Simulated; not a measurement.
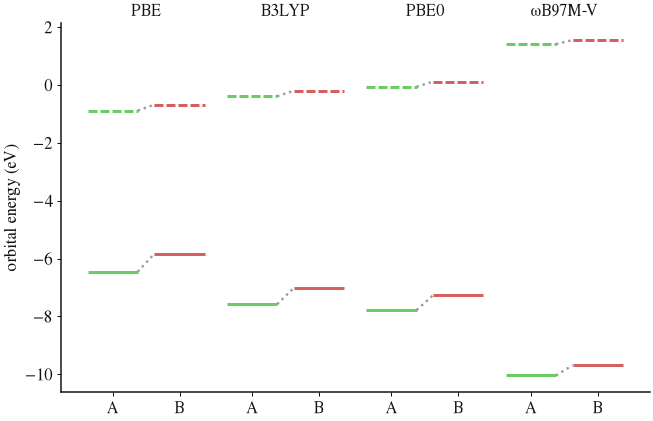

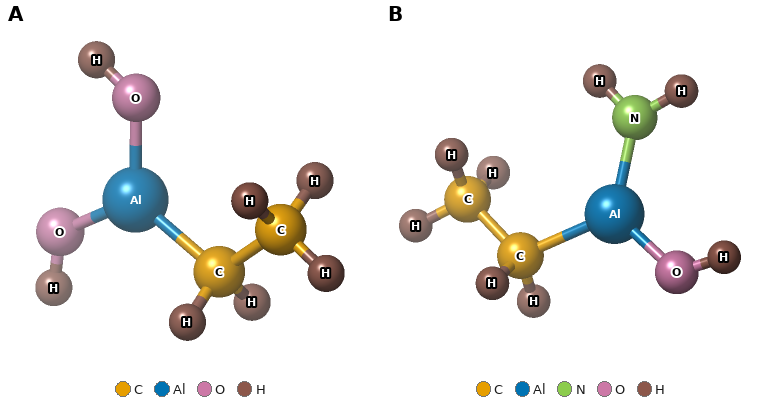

One change: A, C₂H₇AlO₂ (SMILES C[CH2][Al]([OH])[OH]), becomes B, C₂H₈AlNO (SMILES C[CH2][Al]([NH2])[OH]). OH on Al is replaced by NH₂. HOMO (solid) and LUMO (dashed) computed in def2-TZVPP at PBE0-D4/def2-TZVP geometries, both minima by their frequencies, gas phase. Empty levels above zero depend strongly on the basis.

Question: What does the change do to HOMO and LUMO?

Answer: PBE: the HOMO rises by 0.62 eV, the LUMO rises by 0.20 eV, and the separation goes from 5.57 to 5.15 eV. B3LYP: the HOMO rises by 0.56 eV, the LUMO rises by 0.19 eV, and the separation goes from 7.19 to 6.82 eV. PBE0: the HOMO rises by 0.52 eV, the LUMO rises by 0.18 eV, and the separation goes from 7.72 to 7.38 eV. ωB97M-V: the HOMO rises by 0.36 eV, the LUMO rises by 0.14 eV, and the separation goes from 11.45 to 11.24 eV.

Question: Do the functionals agree on the effect?

Answer: They agree on the direction for both levels; the HOMO shift lies between 0.36 and 0.62 eV and the LUMO shift between 0.14 and 0.20 eV, while the separations themselves differ by up to 6.1 eV between functionals.

Note: one conformer of each flexible molecule.
